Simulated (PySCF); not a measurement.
# hexafluoropropylene (C3F6): core binding energies at several levels of theory

Aim: compute the core binding energies of hexafluoropropylene (C3F6) (`FC(F)=C(F)C(F)(F)F`) at several levels, and see how far they spread and what each costs.

The runs use PySCF 2.14.0, with density-fitted response routines of our own; the level of theory stands in each step. All values are computed, except where a source is named. Atoms are numbered from 0 throughout.

**1. The molecule as given**

9 atoms, charge 0, multiplicity 1; geometry from: GFN2-xTB. The atoms were then displaced at random by about 0.01 Å, so the start is not that level's minimum.

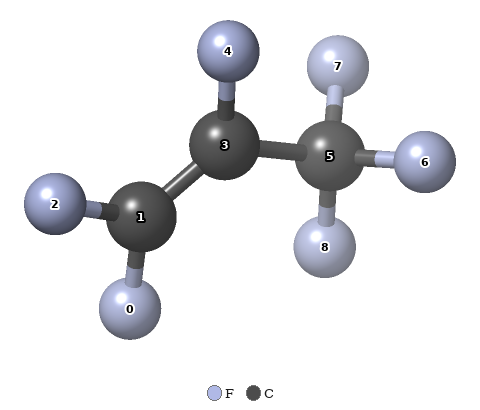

As it starts; fluorine light blue, carbon dark grey, atoms numbered.

**2. Relaxing the molecule at PBE0-D3(BJ)/def2-SVP**

Job settings and geometry (Å):

```
{"job": {"xc": "PBE0", "basis": "def2-SVP", "d3": "d3bj", "grid": 1, "shake": 0.01, "kind": "geom"}, "charge": 0, "multiplicity": 1}
F      1.172450     0.966930    -1.463550
C      1.294890     0.450910    -0.283960
F      2.519850     0.554330     0.126590
C      0.357530    -0.118820     0.415210
F      0.578280    -0.645710     1.615400
C     -1.124510    -0.266240    -0.015610
F     -1.936910     0.361720     0.821960
F     -1.472620    -1.548430    -0.037010
F     -1.331160     0.228160    -1.212740
```

Run with:

```
OMP_NUM_THREADS=1 python probes_run.py task.json out
```

This one command runs all jobs of the session in turn.

What it wrote:

```text
step   0  E = -712.09662701  max force = 0.065399
step   1  E = -712.09864661  max force = 0.012987
step   2  E = -712.09878447  max force = 0.009467
step   3  E = -712.10035675  max force = 0.003784
step   4  E = -712.10051764  max force = 0.002085
step   5  E = -712.10051343  max force = 0.003197
step   6  E = -712.10058937  max force = 0.000428
step   7  E = -712.10059151  max force = 0.000224
optimisation converged
```

Run time: 49 s. Hardware: 1 thread of Arm Neoverse V2, shared host; peak memory 0.52 GiB.

The steps of the relaxation:

```csv
step,energy from step 0 (eV),largest force component (eV/Å)
0,0.0000,3.3630
1,-0.0550,0.6678
2,-0.0587,0.4868
3,-0.1015,0.1946
4,-0.1059,0.1072
5,-0.1058,0.1644
6,-0.1078,0.0220
7,-0.1079,0.0115
```

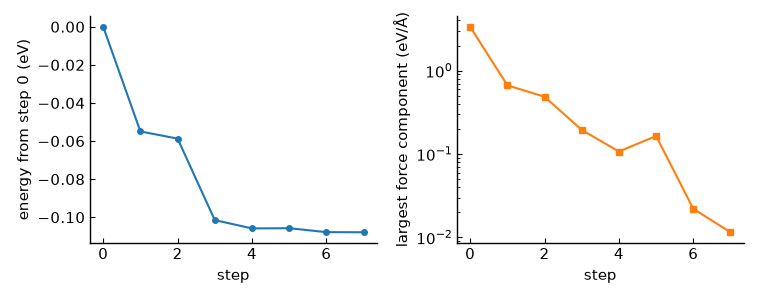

Energy and force, step by step.

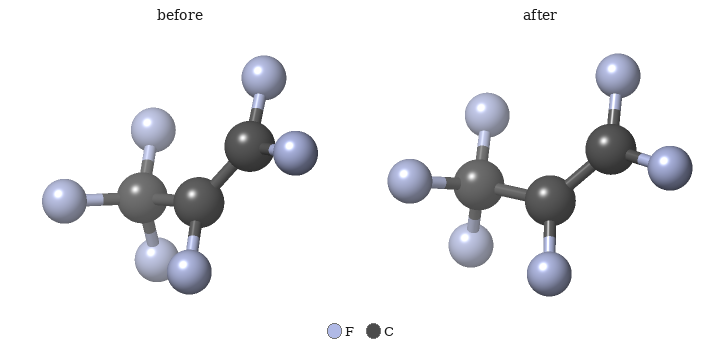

Before and after, at one scale.

Distances of close pairs at the start and the end, largest changes first:

```csv
bond,before (Å),after (Å),change (Å)
C3–C5,1.550,1.500,-0.051
C1–C3,1.301,1.335,+0.034
C5–F8,1.312,1.328,+0.016
C5–F6,1.325,1.333,+0.008
F0–C1,1.293,1.300,+0.006
C1–F2,1.296,1.301,+0.005
C5–F7,1.329,1.331,+0.002
C3–F4,1.329,1.328,-0.002
```

The final coordinates are the input of the step that follows.

```csv
at the end point,value
point group (found at 0.08 Å tolerance),C1
"rotational constants (GHz, main isotopes)","2.571, 1.263, 0.992"
dipole moment (D),1.06
```

**3. X-ray photoelectron lines: SCAN, X2C**

Job settings and geometry (Å):

```
{"job": {"kind": "xps"}, "charge": 0, "multiplicity": 1}
F      1.191459     0.837770    -1.542355
C      1.328115     0.157054    -0.443648
F      2.574352    -0.097450    -0.169357
C      0.323285    -0.246916     0.337274
F      0.591039    -0.926318     1.446005
C     -1.139163     0.008172     0.125850
F     -1.615083     0.833748     1.058159
F     -1.818795    -1.132545     0.220409
F     -1.374865     0.545807    -1.065356
```

With the program's defaults for keys left out, this is: delta-SCF UKS SCAN, pcX-2 on the ionised atom, pcseg-1 elsewhere, spin-free X2C.

What it wrote:

```text
ground state, core basis on atom 0 (F), 157 functions
  cycle   1  E = -713.45425430  |g| = 1.03e+00
  cycle   2  E = -713.05405994  |g| = 1.90e+00
  cycle   3  E = -713.62150288  |g| = 1.27e-01
  cycle   4  E = -713.62346805  |g| = 7.95e-02
  cycle   5  E = -713.62458033  |g| = 1.31e-02
  cycle   6  E = -713.62460218  |g| = 6.82e-03
  cycle   7  E = -713.62461227  |g| = 3.09e-03
  cycle   8  E = -713.62461473  |g| = 9.28e-04
  cycle   9  E = -713.62461325  |g| = 3.85e-04
  E(ground) = -713.61525964 Eh
hole in F 1s of atom 0
  cycle   1  E = -687.18093624  |g| = 2.58e+00
  cycle   2  E = -686.65497292  |g| = 2.38e+00
  cycle   3  E = -687.70890500  |g| = 8.96e-01
  cycle   4  E = -687.92693564  |g| = 5.77e-01
  cycle   5  E = -688.06211449  |g| = 1.17e-01
  cycle   6  E = -688.06480525  |g| = 8.24e-02
  cycle   7  E = -688.06704265  |g| = 1.41e-02
  cycle   8  E = -688.06709908  |g| = 7.35e-03
  cycle   9  E = -688.06712185  |g| = 2.63e-03
  cycle  10  E = -688.06712531  |g| = 5.54e-04
  cycle  11  E = -688.06712548  |g| = 3.01e-04
  E(ion) = -688.06468768 Eh   <S^2> = 0.7569   hole on atom = 1.000   binding energy = 695.266 eV
ground state, core basis on atom 1 (C), 157 functions
  cycle   1  E = -713.59149727  |g| = 1.14e-01
  cycle   2  E = -713.58808384  |g| = 1.75e-01
  cycle   3  E = -713.59291369  |g| = 2.01e-02
  cycle   4  E = -713.59292837  |g| = 1.64e-02
  cycle   5  E = -713.59299103  |g| = 1.65e-03
  cycle   6  E = -713.59299089  |g| = 6.75e-04
  cycle   7  E = -713.59299251  |g| = 1.17e-04
  E(ground) = -713.58060014 Eh
hole in C 1s of atom 1
  cycle   1  E = -702.12987843  |g| = 1.51e+00
  cycle   2  E = -695.53147622  |g| = 3.51e+00
  cycle   3  E = -702.06824215  |g| = 1.22e+00
  cycle   4  E = -702.57854781  |g| = 5.50e-01
  cycle   5  E = -702.65607206  |g| = 2.81e-01
  cycle   6  E = -702.67836937  |g| = 1.40e-01
  cycle   7  E = -702.68653875  |g| = 2.37e-02
  cycle   8  E = -702.68682735  |g| = 8.27e-03
  cycle   9  E = -702.68689121  |g| = 7.41e-03
  cycle  10  E = -702.68693689  |g| = 3.36e-03
  cycle  11  E = -702.68696614  |g| = 2.39e-03
  cycle  12  E = -702.68697148  |g| = 1.41e-03
  cycle  13  E = -702.68697259  |g| = 3.74e-04
  E(ion) = -702.67720879 Eh   <S^2> = 0.8172   hole on atom = 1.000   binding energy = 296.696 eV
ground state, core basis on atom 2 (F), 157 functions
  cycle   1  E = -713.62487097  |g| = 1.20e-01
  cycle   2  E = -713.62395777  |g| = 8.51e-02
  cycle   3  E = -713.62408474  |g| = 7.79e-02
  cycle   4  E = -713.62514778  |g| = 1.19e-02
  cycle   5  E = -713.62517905  |g| = 1.25e-03
  cycle   6  E = -713.62518265  |g| = 5.27e-04
  cycle   7  E = -713.62518244  |g| = 1.12e-04
  E(ground) = -713.61596296 Eh
hole in F 1s of atom 2
  cycle   1  E = -687.18359404  |g| = 2.58e+00
  cycle   2  E = -686.42074282  |g| = 2.46e+00
  cycle   3  E = -687.63369874  |g| = 9.13e-01
  cycle   4  E = -687.92104031  |g| = 5.67e-01
  cycle   5  E = -688.06286546  |g| = 1.56e-01
  cycle   6  E = -688.06909687  |g| = 8.35e-02
  cycle   7  E = -688.07137004  |g| = 1.90e-02
  cycle   8  E = -688.07146784  |g| = 7.73e-03
  cycle   9  E = -688.07148855  |g| = 2.87e-03
  cycle  10  E = -688.07149081  |g| = 7.89e-04
  cycle  11  E = -688.07149124  |g| = 5.22e-04
  cycle  12  E = -688.07149131  |g| = 2.68e-04
  E(ion) = -688.06858803 Eh   <S^2> = 0.7570   hole on atom = 1.000   binding energy = 695.179 eV
ground state, core basis on atom 3 (C), 157 functions
  cycle   1  E = -713.58859478  |g| = 1.08e-01
  cycle   2  E = -713.58557683  |g| = 1.64e-01
  cycle   3  E = -713.58983119  |g| = 2.12e-02
  cycle   4  E = -713.58986456  |g| = 1.50e-02
  cycle   5  E = -713.58991441  |g| = 2.44e-03
  cycle   6  E = -713.58991738  |g| = 8.24e-04
  cycle   7  E = -713.58991838  |g| = 1.45e-04
  E(ground) = -713.57864715 Eh
hole in C 1s of atom 3
  cycle   1  E = -702.20890478  |g| = 1.52e+00
  cycle   2  E = -700.98855550  |g| = 2.27e+00
  cycle   3  E = -702.65566601  |g| = 5.78e-01
  cycle   4  E = -702.73144636  |g| = 3.33e-01
  cycle   5  E = -702.76389401  |g| = 9.24e-02
  cycle   6  E = -702.76708770  |g| = 2.92e-02
  cycle   7  E = -702.76741710  |g| = 1.28e-02
  cycle   8  E = -702.76748108  |g| = 5.28e-03
  cycle   9  E = -702.76749949  |g| = 2.99e-03
  cycle  10  E = -702.76750747  |g| = 1.75e-03
  cycle  11  E = -702.76750914  |g| = 8.65e-04
  cycle  12  E = -702.76751005  |g| = 2.78e-04
  E(ion) = -702.75966892 Eh   <S^2> = 0.7826   hole on atom = 1.000   binding energy = 294.399 eV
ground state, core basis on atom 4 (F), 157 functions
  cycle   1  E = -713.62556164  |g| = 1.21e-01
  cycle   2  E = -713.62451896  |g| = 9.28e-02
  cycle   3  E = -713.62493297  |g| = 7.59e-02
  cycle   4  E = -713.62588318  |g| = 1.26e-02
  cycle   5  E = -713.62592095  |g| = 1.10e-03
  cycle   6  E = -713.62592200  |g| = 4.98e-04
  E(ground) = -713.61681093 Eh
hole in F 1s of atom 4
  cycle   1  E = -687.21237469  |g| = 2.58e+00
  cycle   2  E = -686.86601356  |g| = 2.28e+00
  cycle   3  E = -687.86205377  |g| = 7.46e-01
  cycle   4  E = -687.97197746  |g| = 5.59e-01
  cycle   5  E = -688.09672552  |g| = 6.86e-02
  cycle   6  E = -688.09767899  |g| = 4.50e-02
  cycle   7  E = -688.09834337  |g| = 1.41e-02
  cycle   8  E = -688.09841519  |g| = 2.89e-03
  cycle   9  E = -688.09841590  |g| = 2.05e-03
  cycle  10  E = -688.09841750  |g| = 3.99e-04
  E(ion) = -688.09581504 Eh   <S^2> = 0.7567   hole on atom = 1.000   binding energy = 694.462 eV
ground state, core basis on atom 5 (C), 157 functions
  cycle   1  E = -713.59325658  |g| = 9.86e-02
  cycle   2  E = -713.59114638  |g| = 1.40e-01
  cycle   3  E = -713.59419264  |g| = 2.13e-02
  cycle   4  E = -713.59424673  |g| = 1.03e-02
  cycle   5  E = -713.59426886  |g| = 2.09e-03
  cycle   6  E = -713.59427070  |g| = 7.85e-04
  cycle   7  E = -713.59426812  |g| = 1.93e-04
  E(ground) = -713.58153762 Eh
hole in C 1s of atom 5
  cycle   1  E = -702.06295216  |g| = 1.50e+00
  cycle   2  E = -696.55941563  |g| = 3.73e+00
  cycle   3  E = -702.32985353  |g| = 8.11e-01
  cycle   4  E = -702.48123566  |g| = 5.78e-01
  cycle   5  E = -702.58453580  |g| = 1.32e-01
  cycle   6  E = -702.58922277  |g| = 7.84e-02
  cycle   7  E = -702.59139916  |g| = 1.59e-02
  cycle   8  E = -702.59147555  |g| = 7.99e-03
  cycle   9  E = -702.59149454  |g| = 4.56e-03
  cycle  10  E = -702.59150435  |g| = 1.23e-03
  cycle  11  E = -702.59150650  |g| = 8.90e-04
  cycle  12  E = -702.59150400  |g| = 3.71e-04
  E(ion) = -702.58317894 Eh   <S^2> = 0.7721   hole on atom = 1.000   binding energy = 299.281 eV
ground state, core basis on atom 6 (F), 157 functions
  cycle   1  E = -713.62406054  |g| = 1.19e-01
  cycle   2  E = -713.62356939  |g| = 7.29e-02
  cycle   3  E = -713.62367021  |g| = 6.76e-02
  cycle   4  E = -713.62430787  |g| = 4.38e-03
  cycle   5  E = -713.62430750  |g| = 1.58e-03
  cycle   6  E = -713.62430727  |g| = 4.91e-04
  E(ground) = -713.61502310 Eh
hole in F 1s of atom 6
  cycle   1  E = -687.21259668  |g| = 2.58e+00
  cycle   2  E = -686.41249319  |g| = 2.46e+00
  cycle   3  E = -687.81181459  |g| = 8.00e-01
  cycle   4  E = -688.02023471  |g| = 4.41e-01
  cycle   5  E = -688.08274519  |g| = 1.74e-01
  cycle   6  E = -688.09511785  |g| = 5.61e-02
  cycle   7  E = -688.09622967  |g| = 2.38e-02
  cycle   8  E = -688.09642174  |g| = 4.23e-03
  cycle   9  E = -688.09642842  |g| = 2.48e-03
  cycle  10  E = -688.09642929  |g| = 8.27e-04
  cycle  11  E = -688.09643122  |g| = 3.15e-04
  E(ion) = -688.09468846 Eh   <S^2> = 0.7573   hole on atom = 1.000   binding energy = 694.444 eV
```

Wall time 43 s (1 thread of Arm Neoverse V2, shared host); peak memory 0.52 GiB.

The holes in one table. −ε is the ground-state orbital energy:

```csv
hole,stands for,environment,ΔSCF (eV),−ε (eV),⟨S²⟩
F1s on F0,F0,vinylic fluorine,695.27,669.2,0.757
C1s on C1,C1,fully substituted alkene carbon bonded to F,296.70,279.6,0.817
F1s on F2,F2,vinylic fluorine,695.18,669.1,0.757
C1s on C3,C3,fully substituted alkene carbon bonded to F,294.40,277.3,0.783
F1s on F4,F4,vinylic fluorine,694.46,668.4,0.757
C1s on C5,C5,CF3 carbon,299.28,281.4,0.772
F1s on F6,"F6, F7, F8",fluorine of a CF3 group,694.44,668.3,0.757
```

Each hole run stands for the others of its class of like atoms.

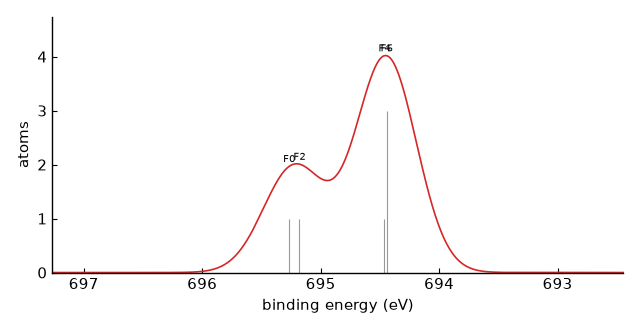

The F1s photoelectron lines, weighted by the number of atoms. Lines are broadened to a width of 0.60 eV (Gaussian).

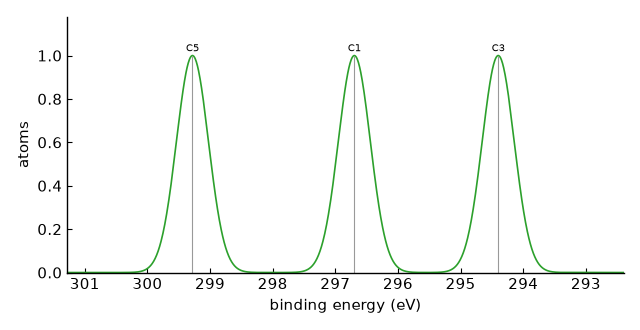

The C1s photoelectron lines, weighted by the number of atoms. Lines are broadened to a width of 0.60 eV (Gaussian).

**4. Core holes by ΔSCF: B3LYP, X2C**

Settings changed since step 3:

```diff
@@ -1,2 +1,2 @@
-{"job": {"kind": "xps"}, "charge": 0, "multiplicity": 1}
+{"job": {"kind": "xps", "xc": "B3LYP"}, "charge": 0, "multiplicity": 1}
 F      1.191459     0.837770    -1.542355
```

With the program's defaults for keys left out, this is: delta-SCF UKS B3LYP, pcX-2 on the ionised atom, pcseg-1 elsewhere, spin-free X2C.

What it wrote:

```text
ground state, core basis on atom 0 (F), 157 functions
  cycle   1  E = -713.59321687  |g| = 1.09e+00
  cycle   2  E = -713.27207591  |g| = 1.81e+00
  cycle   3  E = -713.79450382  |g| = 1.04e-01
  cycle   4  E = -713.79565928  |g| = 6.29e-02
  cycle   5  E = -713.79634527  |g| = 1.23e-02
  cycle   6  E = -713.79636857  |g| = 4.39e-03
  cycle   7  E = -713.79637256  |g| = 1.46e-03
  cycle   8  E = -713.79637327  |g| = 2.19e-04
  E(ground) = -713.79701370 Eh
hole in F 1s of atom 0
  cycle   1  E = -687.36604736  |g| = 2.60e+00
  cycle   2  E = -687.22108467  |g| = 2.20e+00
  cycle   3  E = -688.14067638  |g| = 5.54e-01
  cycle   4  E = -688.18157269  |g| = 4.38e-01
  cycle   5  E = -688.25742978  |g| = 5.01e-02
  cycle   6  E = -688.25806184  |g| = 2.91e-02
  cycle   7  E = -688.25832680  |g| = 5.73e-03
  cycle   8  E = -688.25833892  |g| = 1.36e-03
  cycle   9  E = -688.25833970  |g| = 7.06e-04
  cycle  10  E = -688.25833972  |g| = 2.08e-04
  E(ion) = -688.25891511 Eh   <S^2> = 0.7547   hole on atom = 1.000   binding energy = 694.927 eV
ground state, core basis on atom 1 (C), 157 functions
  cycle   1  E = -713.75677175  |g| = 9.02e-02
  cycle   2  E = -713.75532220  |g| = 1.25e-01
  cycle   3  E = -713.75779547  |g| = 8.93e-03
  cycle   4  E = -713.75780311  |g| = 4.48e-03
  cycle   5  E = -713.75780839  |g| = 5.02e-04
  cycle   6  E = -713.75780800  |g| = 1.89e-04
  E(ground) = -713.75803794 Eh
hole in C 1s of atom 1
  cycle   1  E = -702.30057435  |g| = 1.51e+00
  cycle   2  E = -701.24868244  |g| = 2.20e+00
  cycle   3  E = -702.78312903  |g| = 4.37e-01
  cycle   4  E = -702.82502946  |g| = 2.81e-01
  cycle   5  E = -702.84755614  |g| = 8.30e-02
  cycle   6  E = -702.84998282  |g| = 1.42e-02
  cycle   7  E = -702.85008628  |g| = 6.56e-03
  cycle   8  E = -702.85011798  |g| = 3.33e-03
  cycle   9  E = -702.85014003  |g| = 1.73e-03
  cycle  10  E = -702.85014952  |g| = 1.15e-03
  cycle  11  E = -702.85015134  |g| = 5.12e-04
  cycle  12  E = -702.85015109  |g| = 1.86e-04
  E(ion) = -702.85035361 Eh   <S^2> = 0.7786   hole on atom = 1.000   binding energy = 296.813 eV
ground state, core basis on atom 2 (F), 157 functions
  cycle   1  E = -713.79663386  |g| = 8.70e-02
  cycle   2  E = -713.79627599  |g| = 6.61e-02
  cycle   3  E = -713.79669943  |g| = 3.80e-02
  cycle   4  E = -713.79689817  |g| = 3.88e-03
  cycle   5  E = -713.79690284  |g| = 1.03e-03
  cycle   6  E = -713.79690024  |g| = 2.73e-04
  E(ground) = -713.79771955 Eh
hole in F 1s of atom 2
  cycle   1  E = -687.36835696  |g| = 2.60e+00
  cycle   2  E = -687.15183033  |g| = 2.24e+00
  cycle   3  E = -688.12053718  |g| = 5.77e-01
  cycle   4  E = -688.17701473  |g| = 4.38e-01
  cycle   5  E = -688.26066114  |g| = 5.50e-02
  cycle   6  E = -688.26130879  |g| = 3.54e-02
  cycle   7  E = -688.26172306  |g| = 5.82e-03
  cycle   8  E = -688.26173402  |g| = 1.67e-03
  cycle   9  E = -688.26173421  |g| = 6.81e-04
  cycle  10  E = -688.26173611  |g| = 1.50e-04
  E(ion) = -688.26240282 Eh   <S^2> = 0.7547   hole on atom = 1.000   binding energy = 694.851 eV
ground state, core basis on atom 3 (C), 157 functions
  cycle   1  E = -713.75467780  |g| = 7.93e-02
  cycle   2  E = -713.75335060  |g| = 1.12e-01
  cycle   3  E = -713.75542618  |g| = 1.21e-02
  cycle   4  E = -713.75543972  |g| = 7.95e-03
  cycle   5  E = -713.75545465  |g| = 6.55e-04
  cycle   6  E = -713.75545429  |g| = 2.59e-04
  E(ground) = -713.75563645 Eh
hole in C 1s of atom 3
  cycle   1  E = -702.38048081  |g| = 1.52e+00
  cycle   2  E = -701.51227027  |g| = 2.07e+00
  cycle   3  E = -702.86069783  |g| = 4.64e-01
  cycle   4  E = -702.91174114  |g| = 2.56e-01
  cycle   5  E = -702.93103172  |g| = 5.90e-02
  cycle   6  E = -702.93240015  |g| = 1.39e-02
  cycle   7  E = -702.93248256  |g| = 5.73e-03
  cycle   8  E = -702.93249827  |g| = 2.13e-03
  cycle   9  E = -702.93250354  |g| = 1.21e-03
  cycle  10  E = -702.93250598  |g| = 6.23e-04
  cycle  11  E = -702.93250616  |g| = 3.09e-04
  E(ion) = -702.93266560 Eh   <S^2> = 0.7667   hole on atom = 1.000   binding energy = 294.508 eV
ground state, core basis on atom 4 (F), 157 functions
  cycle   1  E = -713.79741953  |g| = 8.96e-02
  cycle   2  E = -713.79691847  |g| = 7.62e-02
  cycle   3  E = -713.79759563  |g| = 3.63e-02
  cycle   4  E = -713.79777895  |g| = 3.66e-03
  cycle   5  E = -713.79778225  |g| = 8.78e-04
  cycle   6  E = -713.79778174  |g| = 1.97e-04
  E(ground) = -713.79846640 Eh
hole in F 1s of atom 4
  cycle   1  E = -687.39609790  |g| = 2.60e+00
  cycle   2  E = -687.31292995  |g| = 2.16e+00
  cycle   3  E = -688.21293592  |g| = 4.53e-01
  cycle   4  E = -688.22767795  |g| = 3.89e-01
  cycle   5  E = -688.28766052  |g| = 3.35e-02
  cycle   6  E = -688.28792470  |g| = 1.86e-02
  cycle   7  E = -688.28805207  |g| = 5.09e-03
  cycle   8  E = -688.28806119  |g| = 8.36e-04
  cycle   9  E = -688.28806213  |g| = 5.96e-04
  cycle  10  E = -688.28806122  |g| = 1.11e-04
  E(ion) = -688.28866239 Eh   <S^2> = 0.7547   hole on atom = 1.000   binding energy = 694.157 eV
ground state, core basis on atom 5 (C), 157 functions
  cycle   1  E = -713.75865368  |g| = 7.50e-02
  cycle   2  E = -713.75784340  |g| = 9.58e-02
  cycle   3  E = -713.75929528  |g| = 1.23e-02
  cycle   4  E = -713.75931542  |g| = 5.60e-03
  cycle   5  E = -713.75932147  |g| = 1.06e-03
  cycle   6  E = -713.75931992  |g| = 1.45e-04
  E(ground) = -713.75949323 Eh
hole in C 1s of atom 5
  cycle   1  E = -702.23237878  |g| = 1.51e+00
  cycle   2  E = -700.17625712  |g| = 2.68e+00
  cycle   3  E = -702.66322397  |g| = 4.84e-01
  cycle   4  E = -702.72843399  |g| = 2.98e-01
  cycle   5  E = -702.75413051  |g| = 9.20e-02
  cycle   6  E = -702.75681279  |g| = 2.30e-02
  cycle   7  E = -702.75697774  |g| = 9.14e-03
  cycle   8  E = -702.75700618  |g| = 2.04e-03
  cycle   9  E = -702.75700982  |g| = 1.39e-03
  cycle  10  E = -702.75701023  |g| = 4.73e-04
  E(ion) = -702.75717628 Eh   <S^2> = 0.7612   hole on atom = 1.000   binding energy = 299.388 eV
ground state, core basis on atom 6 (F), 157 functions
  cycle   1  E = -713.79627488  |g| = 8.56e-02
  cycle   2  E = -713.79599794  |g| = 5.90e-02
  cycle   3  E = -713.79627998  |g| = 3.81e-02
  cycle   4  E = -713.79648215  |g| = 2.88e-03
  cycle   5  E = -713.79648363  |g| = 1.04e-03
  cycle   6  E = -713.79648547  |g| = 2.13e-04
  E(ground) = -713.79698957 Eh
hole in F 1s of atom 6
  cycle   1  E = -687.39663287  |g| = 2.60e+00
  cycle   2  E = -687.05229876  |g| = 2.30e+00
  cycle   3  E = -688.15358289  |g| = 5.82e-01
  cycle   4  E = -688.23333774  |g| = 3.75e-01
  cycle   5  E = -688.28421221  |g| = 7.91e-02
  cycle   6  E = -688.28647053  |g| = 2.70e-02
  cycle   7  E = -688.28675359  |g| = 9.11e-03
  cycle   8  E = -688.28678131  |g| = 1.60e-03
  cycle   9  E = -688.28678294  |g| = 5.08e-04
  cycle  10  E = -688.28678278  |g| = 2.52e-04
  E(ion) = -688.28729695 Eh   <S^2> = 0.7550   hole on atom = 1.000   binding energy = 694.154 eV
```

It took 65 s on 1 thread of Arm Neoverse V2, shared host; peak memory 0.61 GiB.

The holes in one table. −ε is the ground-state orbital energy:

```csv
hole,stands for,environment,ΔSCF (eV),−ε (eV),⟨S²⟩
F1s on F0,F0,vinylic fluorine,694.93,674.5,0.755
C1s on C1,C1,fully substituted alkene carbon bonded to F,296.81,282.9,0.779
F1s on F2,F2,vinylic fluorine,694.85,674.5,0.755
C1s on C3,C3,fully substituted alkene carbon bonded to F,294.51,280.6,0.767
F1s on F4,F4,vinylic fluorine,694.16,673.7,0.755
C1s on C5,C5,CF3 carbon,299.39,284.8,0.761
F1s on F6,"F6, F7, F8",fluorine of a CF3 group,694.15,673.7,0.755
```

Each hole run stands for the others of its class of like atoms.

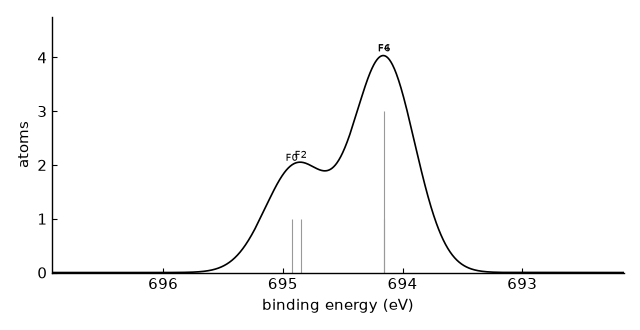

The F1s photoelectron lines, weighted by the number of atoms. Lines are broadened to a width of 0.60 eV (Gaussian).

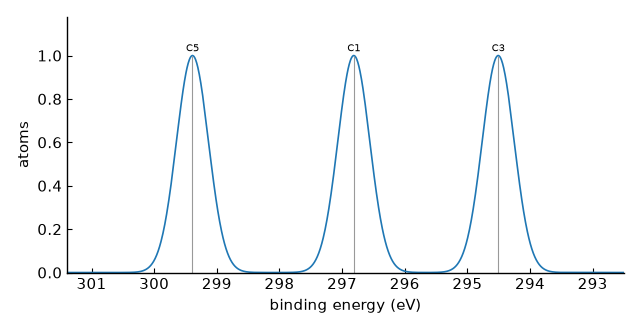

The C1s photoelectron lines, weighted by the number of atoms. Lines are broadened to a width of 0.60 eV (Gaussian).

[end of part 1 of 4]
